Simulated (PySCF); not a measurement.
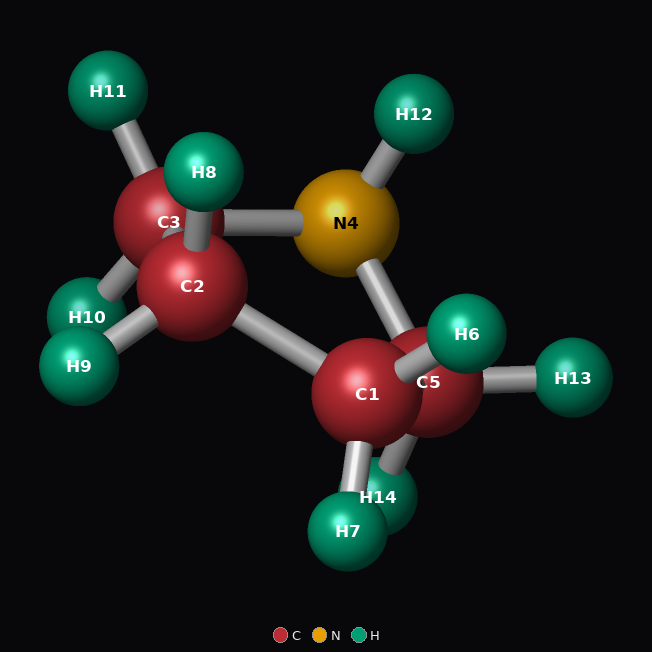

Atoms carry their numbers in the input. The geometry was computed by an optimisation with GFN2-xTB. No frequency run is at hand to confirm it as a minimum.

Describe the coordination of atom 3.

Answer. C3 has 4 neighbours (C2 at 1.54, N4 at 1.45, H10 at 1.09, H11 at 1.09 Å); the arrangement is tetrahedral.

How are the neighbours of atom 4 arranged?

Answer. N4 has 3 neighbours (C3 at 1.45, C5 at 1.45, H12 at 1.02 Å); the arrangement is trigonal pyramidal.

How are the neighbours of atom 1 arranged?

Answer. C1 has 4 neighbours (C2 at 1.54, C5 at 1.54, H6 at 1.09, H7 at 1.09 Å); the arrangement is tetrahedral.

What is the dihedral angle C2–C1–C5–N4?

Answer. 23° in size, that is syn (eclipsed).

Run time: the PBE0/pcSseg-1 NMR shielding run behind this (14 atoms in its input) took 11 s of wall time on one thread (processor not recorded).
